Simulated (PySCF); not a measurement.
# C7H10: a tour of settings, part 2 of 2

PySCF 2.14.0. Atoms count from 0. The steps go on from the part before.

## 4. Shielding tensors: PBE/pcSseg-1

What the job is given:

```
{"job": {"kind": "nmr", "xc": "PBE", "basis": "pcSseg-1", "pop": false}, "charge": 0, "multiplicity": 1}
C      3.594398     0.204289     0.496652
C      2.226530     0.315574     0.034763
C      1.098639     0.432107    -0.352467
C     -0.276048     0.542811    -0.813945
C     -1.015376    -0.741592    -0.564841
C     -2.032477    -0.931421     0.260924
C     -2.696436     0.074482     1.143740
H      4.274607     0.163916    -0.354246
H      3.850907     1.066471     1.112364
H      3.716853    -0.701695     1.090182
H     -0.754536     1.385531    -0.311161
H     -0.265472     0.748447    -1.890528
H     -0.633668    -1.583317    -1.129165
H     -2.461917    -1.924284     0.326603
H     -2.207058     1.043218     1.112323
H     -2.687042    -0.282609     2.173411
H     -3.738902     0.200103     0.848757
```

Method: GIAO PBE/pcSseg-1 NMR shielding, non-relativistic, gas phase.

Standard output:

```text
coarse grid: 13808 points
cycle   1  E = -272.0943384651  dE =  6.116e-01  |g| = 6.434e-01  |ddm| = 4.113e+00
cycle   2  E = -272.0146233752  dE =  7.972e-02  |g| = 8.354e-01  |ddm| = 1.745e+00
cycle   3  E = -272.2105601910  dE = -1.959e-01  |g| = 7.199e-02  |ddm| = 1.095e+00
cycle   4  E = -272.2114169974  dE = -8.568e-04  |g| = 4.051e-02  |ddm| = 1.071e-01
cycle   5  E = -272.2117285431  dE = -3.115e-04  |g| = 2.136e-02  |ddm| = 4.535e-02
cycle   6  E = -272.2118289825  dE = -1.004e-04  |g| = 6.757e-03  |ddm| = 2.024e-02
cycle   7  E = -272.2118399238  dE = -1.094e-05  |g| = 2.630e-03  |ddm| = 9.012e-03
cycle   8  E = -272.2118416752  dE = -1.751e-06  |g| = 4.773e-04  |ddm| = 2.374e-03
final grid: 132176 points
cycle   9  E = -272.2723480624  dE = -3.397e-05  |g| = 1.349e-02  |ddm| = 6.340e-02
cycle  10  E = -272.2723034847  dE =  4.458e-05  |g| = 1.877e-02  |ddm| = 3.335e-02
cycle  11  E = -272.2723959887  dE = -9.250e-05  |g| = 1.558e-03  |ddm| = 1.906e-02
cycle  12  E = -272.2723964754  dE = -4.868e-07  |g| = 8.101e-04  |ddm| = 2.147e-03
cycle  13  E = -272.2723966352  dE = -1.598e-07  |g| = 2.005e-04  |ddm| = 7.574e-04
cycle  14  E = -272.2723966440  dE = -8.778e-09  |g| = 8.123e-05  |ddm| = 2.523e-04
cycle  15  E = -272.2723966455  dE = -1.572e-09  |g| = 2.477e-05  |ddm| = 7.725e-05
cycle  16  E = -272.2723966457  dE = -1.530e-10  |g| = 3.222e-06  |ddm| = 2.721e-05
converged SCF energy = -272.2723966457

GIAO shielding tensors (ppm)
atom      isotropic    diamagn.    paramagn.     s11        s22        s33       span
  0 C      177.482     254.721     -77.240    169.279    169.472    193.693     24.414
  1 C      102.478     266.549    -164.071     18.503     24.406    264.525    246.022
  2 C      101.349     265.515    -164.165     13.688     17.440    272.920    259.232
  3 C      160.903     251.474     -90.571    142.677    163.288    176.743     34.067
  4 C       50.889     257.707    -206.817    -53.892     63.636    142.923    196.816
  5 C       52.044     254.915    -202.871    -51.905     55.160    152.878    204.783
  6 C      166.472     248.896     -82.424    147.747    171.959    179.711     31.964
  7 H       29.655      27.293       2.362     24.613     27.980     36.370     11.757
  8 H       29.655      28.798       0.857     24.601     28.079     36.284     11.684
  9 H       29.670      30.870      -1.200     24.588     28.295     36.128     11.540
 10 H       28.183      32.301      -4.118     23.974     27.812     32.763      8.790
 11 H       28.726      29.337      -0.611     23.770     27.629     34.779     11.010
 12 H       25.936      33.149      -7.213     23.442     25.681     28.684      5.242
 13 H       25.908      31.380      -5.472     23.451     25.747     28.527      5.076
 14 H       29.549      32.373      -2.824     25.165     30.798     32.683      7.518
 15 H       29.924      29.178       0.746     26.406     27.524     35.842      9.437
 16 H       30.012      27.027       2.985     26.155     27.429     36.453     10.299
```

Run time: 20 s. Hardware: 1 thread of Intel Xeon 6975P-C, shared host; peak memory 0.68 GiB.

Shifts follow as δ = σ(reference) − σ, with reference shieldings (ppm) from runs at the same level and on the same kind of geometry: 1H TMS 31.64, 13C TMS 182.6. The references are single molecules in the gas phase. Atoms listed in one row are averaged.

```tsv
atoms	environment	σ (ppm)	δ (ppm)
C4	alkene CH	50.9	131.7
C5	alkene CH	52.0	130.6
C2	alkyne carbon	101.3	81.3
C1	alkyne carbon	102.5	80.1
C3	allylic sp3 CH2	160.9	21.7
C6	allylic methyl carbon	166.5	16.2
C0	propargylic methyl carbon	177.5	5.1
H13	hydrogen on an alkene CH	25.91	5.73
H12	hydrogen on an alkene CH	25.94	5.70
H10, H11	hydrogen on an allylic sp3 CH2	28.45	3.19
H7, H8, H9	hydrogen on a propargylic methyl carbon	29.66	1.98
H14, H15, H16	hydrogen on an allylic methyl carbon	29.83	1.81
```

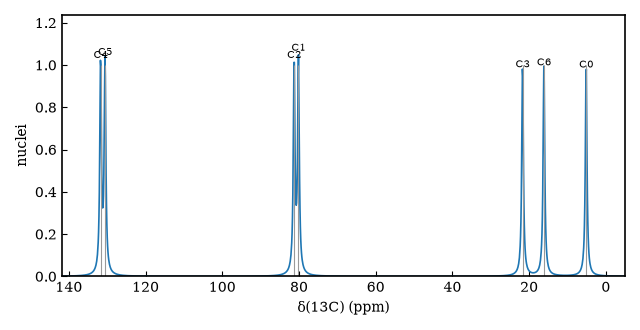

13C lines at the computed shifts, without couplings. Lines are broadened to a width of 0.51 ppm (Lorentzian).

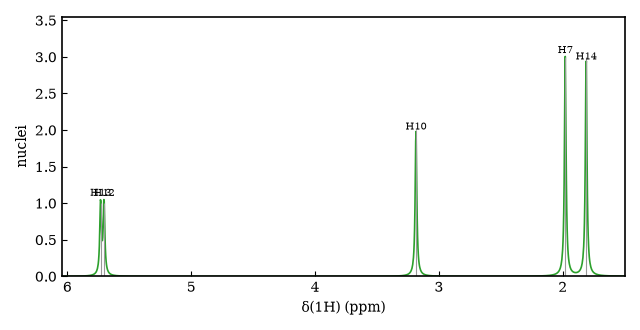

1H lines at the computed shifts, without couplings. Lines are broadened to a width of 0.02 ppm (Lorentzian).

## 5. NMR shieldings: BHandHLYP/pcSseg-1

Same as in step 4 but for these lines:

```diff
@@ -1,2 +1,2 @@
-{"job": {"kind": "nmr", "xc": "PBE", "basis": "pcSseg-1", "pop": false}, "charge": 0, "multiplicity": 1}
+{"job": {"kind": "nmr", "xc": "BHandHLYP", "basis": "pcSseg-1", "pop": false}, "charge": 0, "multiplicity": 1}
 C      3.594398     0.204289     0.496652
```

With the program's defaults for keys left out, this is: GIAO BHandHLYP/pcSseg-1 NMR shielding, non-relativistic, gas phase.

Standard output:

```text
coarse grid: 13808 points
cycle   1  E = -272.3910474418  dE =  1.048e+00  |g| = 3.521e-01  |ddm| = 4.011e+00
cycle   2  E = -272.4196366642  dE = -2.859e-02  |g| = 1.948e-01  |ddm| = 8.218e-01
cycle   3  E = -272.4293327099  dE = -9.696e-03  |g| = 4.249e-02  |ddm| = 2.601e-01
cycle   4  E = -272.4297967717  dE = -4.641e-04  |g| = 1.297e-02  |ddm| = 5.397e-02
cycle   5  E = -272.4298321357  dE = -3.536e-05  |g| = 5.597e-03  |ddm| = 1.481e-02
cycle   6  E = -272.4298394565  dE = -7.321e-06  |g| = 1.517e-03  |ddm| = 5.546e-03
final grid: 132176 points
cycle   7  E = -272.4699439509  dE = -1.684e-05  |g| = 3.632e-03  |ddm| = 2.039e-02
cycle   8  E = -272.4699431909  dE =  7.600e-07  |g| = 4.084e-03  |ddm| = 7.180e-03
cycle   9  E = -272.4699471076  dE = -3.917e-06  |g| = 8.800e-04  |ddm| = 3.456e-03
cycle  10  E = -272.4699472940  dE = -1.864e-07  |g| = 1.040e-04  |ddm| = 6.666e-04
cycle  11  E = -272.4699472967  dE = -2.669e-09  |g| = 3.234e-05  |ddm| = 1.588e-04
cycle  12  E = -272.4699472970  dE = -2.617e-10  |g| = 7.247e-06  |ddm| = 4.599e-05
converged SCF energy = -272.4699472970

GIAO shielding tensors (ppm)
atom      isotropic    diamagn.    paramagn.     s11        s22        s33       span
  0 C      182.454     251.533     -69.079    176.188    176.401    194.774     18.586
  1 C      104.087     268.562    -164.475     18.689     24.825    268.746    250.057
  2 C      102.793     267.653    -164.860     11.927     18.023    278.428    266.502
  3 C      168.142     248.156     -80.015    152.880    171.447    180.098     27.217
  4 C       51.414     258.189    -206.776    -66.729     70.579    150.391    217.120
  5 C       53.330     255.972    -202.642    -63.312     63.829    159.472    222.784
  6 C      171.237     246.911     -75.673    155.294    175.331    183.087     27.793
  7 H       29.939      27.187       2.752     24.685     28.146     36.986     12.301
  8 H       29.939      28.502       1.438     24.682     28.237     36.899     12.217
  9 H       29.952      30.422      -0.470     24.663     28.476     36.719     12.056
 10 H       28.672      31.963      -3.292     24.205     28.218     33.591      9.386
 11 H       29.207      29.465      -0.258     24.066     27.931     35.623     11.557
 12 H       26.269      33.183      -6.914     23.587     25.947     29.275      5.688
 13 H       26.271      31.539      -5.269     23.556     26.122     29.134      5.579
 14 H       29.827      31.901      -2.074     25.099     30.996     33.387      8.288
 15 H       30.215      29.233       0.982     26.507     27.628     36.510     10.004
 16 H       30.286      27.292       2.994     26.246     27.521     37.091     10.845
```

Wall time 12 s (1 thread of Intel Xeon 6975P-C, shared host); peak memory 0.88 GiB.

In short: δ C4 135.2, C5 133.3, C2 83.8, C1 82.5, H12 5.63, H13 5.63 ppm.

## 6. Shielding tensors: PBE0/STO-3G

Same as in step 5 but for these lines:

```diff
@@ -1,2 +1,2 @@
-{"job": {"kind": "nmr", "xc": "BHandHLYP", "basis": "pcSseg-1", "pop": false}, "charge": 0, "multiplicity": 1}
+{"job": {"kind": "nmr", "xc": "PBE0", "basis": "STO-3G", "pop": true, "scf": {"guess": "vsap"}}, "charge": 0, "multiplicity": 1}
 C      3.594398     0.204289     0.496652
```

With the program's defaults for keys left out, this is: GIAO PBE0/STO-3G NMR shielding, non-relativistic, gas phase.

Standard output:

```text
final grid: 132176 points
cycle   1  E = -268.7158161040  dE = -3.405e-01  |g| = 1.051e+00  |ddm| = 3.359e+00
cycle   2  E = -268.5634119404  dE =  1.524e-01  |g| = 1.286e+00  |ddm| = 2.721e+00
cycle   3  E = -268.9929102325  dE = -4.295e-01  |g| = 5.045e-01  |ddm| = 1.776e+00
cycle   4  E = -269.0632561703  dE = -7.035e-02  |g| = 2.265e-02  |ddm| = 5.093e-01
cycle   5  E = -269.0633754545  dE = -1.193e-04  |g| = 1.193e-02  |ddm| = 3.847e-02
cycle   6  E = -269.0634089716  dE = -3.352e-05  |g| = 5.153e-03  |ddm| = 1.769e-02
cycle   7  E = -269.0634171362  dE = -8.165e-06  |g| = 4.332e-04  |ddm| = 6.601e-03
cycle   8  E = -269.0634171962  dE = -5.994e-08  |g| = 8.340e-05  |ddm| = 7.109e-04
cycle   9  E = -269.0634171985  dE = -2.360e-09  |g| = 1.489e-05  |ddm| = 1.238e-04
cycle  10  E = -269.0634171986  dE = -6.253e-11  |g| = 3.482e-06  |ddm| = 2.090e-05
converged SCF energy = -269.0634171986

GIAO shielding tensors (ppm)
atom      isotropic    diamagn.    paramagn.     s11        s22        s33       span
  0 C      222.230     244.936     -22.706    215.816    215.892    234.983     19.167
  1 C      170.574     268.658     -98.085    117.682    119.277    274.763    157.081
  2 C      171.448     268.107     -96.659    116.620    118.907    278.816    162.196
  3 C      212.597     245.987     -33.390    198.519    214.901    224.369     25.850
  4 C      131.257     253.561    -122.304     48.096    138.399    207.277    159.181
  5 C      128.514     251.115    -122.600     44.686    130.463    210.394    165.708
  6 C      216.724     244.135     -27.411    205.695    217.731    226.748     21.053
  7 H       31.686      28.671       3.015     26.494     28.864     39.699     13.206
  8 H       31.693      29.425       2.267     26.458     29.025     39.596     13.138
  9 H       31.722      30.553       1.169     26.458     29.217     39.491     13.033
 10 H       30.697      33.169      -2.472     25.199     29.926     36.966     11.767
 11 H       31.035      30.326       0.710     25.634     28.344     39.129     13.495
 12 H       27.593      32.948      -5.355     24.354     28.808     29.616      5.263
 13 H       27.515      30.963      -3.448     24.470     28.136     29.940      5.470
 14 H       31.407      32.626      -1.220     25.673     31.918     36.630     10.957
 15 H       31.681      29.961       1.719     27.415     28.027     39.599     12.185
 16 H       31.758      28.281       3.477     27.308     27.909     40.058     12.749
```

It took 3.5 s on 1 thread of Intel Xeon 6975P-C, shared host; peak memory 0.43 GiB.

In short: δ C5 107.7, C4 104.9, C1 65.6, C2 64.7, H13 5.50, H12 5.43 ppm.

## 7. Run by run: NMR shifts

Shifts (ppm) of some atoms, chosen among heavy atoms and hydrogens apart, means over like atoms, with basis size and wall time:

```tsv
run	C4	C5	C2	C1	C0	H10	H7	functions	time
PBE/pcSseg-1	131.7	130.6	81.3	80.1	5.1	3.19	1.98	169	20 s
BHandHLYP/pcSseg-1	135.2	133.3	83.8	82.5	4.1	2.96	1.95	169	12 s
PBE0/STO-3G	104.9	107.7	64.7	65.6	13.9	2.15	1.32	45	3.5 s
```

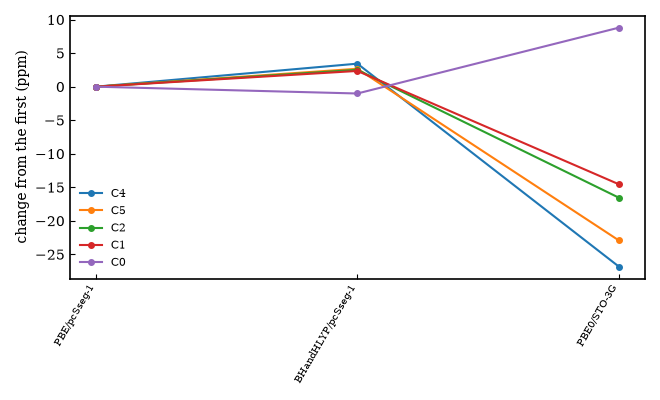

How five of the tabulated atoms move from run to run.

## 8. Results

This closing draws on all 2 parts.

```
                                                             quantity                                            value
                                        lowest singlet (PBE0/6-31G-J)                      6.63 eV (187 nm), f = 0.001
                             brightest single state of those computed                      state 6, 7.73 eV, f = 0.366
                                                       lowest triplet                                          4.52 eV
                                13C shifts against TMS (PBE/pcSseg-1)    131.7, 130.6, 81.3, 80.1, 21.7, 16.2, 5.1 ppm
1H shifts against TMS (PBE/pcSseg-1, means over atoms taken as alike)                 5.73, 5.70, 3.19, 1.98, 1.81 ppm
                                             range of the shift of C4                               104.9 to 135.2 ppm
                                        property runs in this session  5, of which 0 failed and 2 gave unsound results
```

Single values in the summary come from the first run of each kind that ended normally (PBE/pcSseg-1; PBE0/6-31G-J), which need not be the best level. The first singlet state (HOMO−1→LUMO 0.79, HOMO−1→LUMO+2 0.11) lies at 6.63 eV and is weak; of the 6 states computed, the strongest absorption comes from state 6 at 7.73 eV (the last computed, so partners may be missing). The lowest triplet lies 2.11 eV below the lowest singlet (triplets in Tamm-Dancoff, singlets in full TDDFT). States above −ε(HOMO) lie where TDDFT describes them poorly and they hang on the basis; the brightest is among them. The basis of PBE0/6-31G-J has no diffuse functions, so Rydberg states are missing and the high states are unreliable. In ppm, C4 moves most: its shift spreads over 30.3 ppm, from 104.9 (PBE0/STO-3G) to 135.2 (BHandHLYP/pcSseg-1). A minimal basis is unusable for shieldings, so that end is no result.
